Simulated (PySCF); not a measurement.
C₂H₄F₂O: single-point calculation

C₂H₄F₂O, SMILES OCC(F)F, computed with B3LYP/def2-TZVP single-point energy, gas phase (PySCF 2.14.0).

The geometry comes from this level: PBE0-D3(BJ)/def2-SVP.

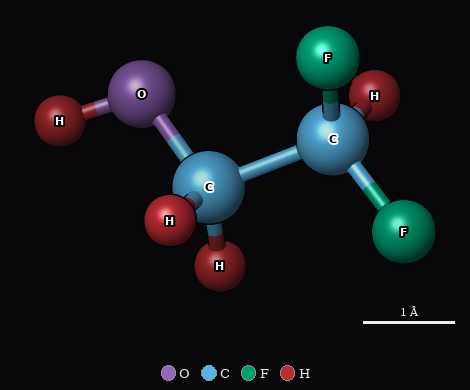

The structure (ball-and-stick view, seen at a tilt). Bond lengths as drawn: C–C 1.51 Å, C–F 1.35 Å, C–H 1.10 to 1.11 Å, C–O 1.39 Å and H–O 0.96 Å.

## The input
```
{"job": {"xc": "B3LYP", "basis": "def2-TZVP", "kind": "sp"}, "charge": 0, "multiplicity": 1}
O      1.343033     0.770226     0.319287
C      0.488354    -0.268156    -0.048464
C     -0.725645     0.339909    -0.706311
F     -0.399012     0.875950    -1.898956
F     -1.641192    -0.632458    -0.921578
H      2.159790     0.394120     0.657912
H      0.936572    -0.968187    -0.780142
H      0.130391    -0.863023     0.814477
H     -1.179201     1.130329    -0.082278
```

The first line tells a small driver script what to run in PySCF; the rest is the geometry in Å.

Run on 1 CPU thread, shared host.

Launch command:
```bash
OMP_NUM_THREADS=1 python <driver script> task.json out
```

## Output
```
coarse grid: 7912 points
cycle   1  E = -353.5381881215  dE =  6.552e-01  |g| = 9.244e-01  |ddm| = 2.153e+00
cycle   2  E = -353.3290014890  dE =  2.092e-01  |g| = 1.477e+00  |ddm| = 1.515e+00
cycle   3  E = -353.6735581950  dE = -3.446e-01  |g| = 7.195e-02  |ddm| = 1.047e+00
cycle   4  E = -353.6742336698  dE = -6.755e-04  |g| = 4.280e-02  |ddm| = 6.546e-02
cycle   5  E = -353.6745418732  dE = -3.082e-04  |g| = 1.046e-02  |ddm| = 2.761e-02
cycle   6  E = -353.6745555575  dE = -1.368e-05  |g| = 3.498e-03  |ddm| = 6.732e-03
cycle   7  E = -353.6745577736  dE = -2.216e-06  |g| = 3.752e-04  |ddm| = 2.527e-03
final grid: 78320 points
cycle   8  E = -353.6748878257  dE = -5.866e-05  |g| = 5.376e-03  |ddm| = 3.440e-02
cycle   9  E = -353.6748829767  dE =  4.849e-06  |g| = 7.639e-03  |ddm| = 6.747e-03
cycle  10  E = -353.6748929826  dE = -1.001e-05  |g| = 6.562e-04  |ddm| = 3.827e-03
cycle  11  E = -353.6748930360  dE = -5.344e-08  |g| = 2.618e-04  |ddm| = 5.879e-04
cycle  12  E = -353.6748930490  dE = -1.295e-08  |g| = 3.367e-05  |ddm| = 1.980e-04
cycle  13  E = -353.6748930491  dE = -1.882e-10  |g| = 1.152e-05  |ddm| = 2.750e-05
```

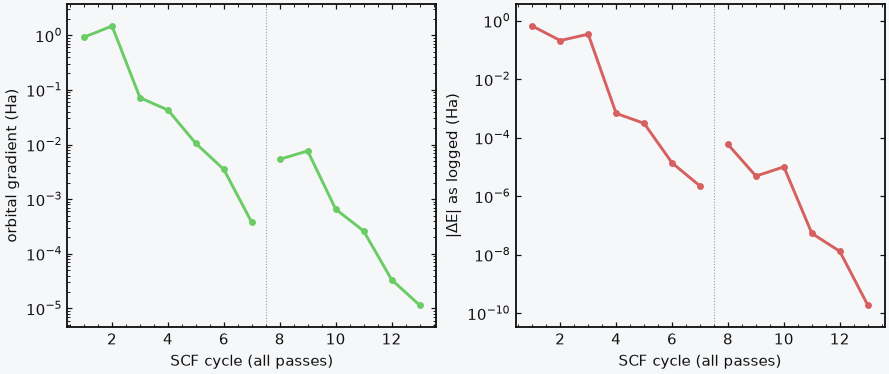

Convergence of the self-consistent field: orbital gradient and size of the energy change against the SCF cycle. The dotted line marks the change from a coarse to the final integration grid. The first 7 cycles use a coarse grid, the final grid takes over at cycle 8, and the field converges after 13 cycles in all.

```
converged SCF energy = -353.6748930491
```

## Results in brief

- outcome: converged
- total energy: −353.674893 hartree
- HOMO: −8.28 eV
- LUMO: 0.29 eV
- dipole moment: 2.70 D
- wall time: 5.4 s
- peak memory: 0.72 GiB

Hardware: one thread of Arm Neoverse V1. The machine was shared with other jobs.
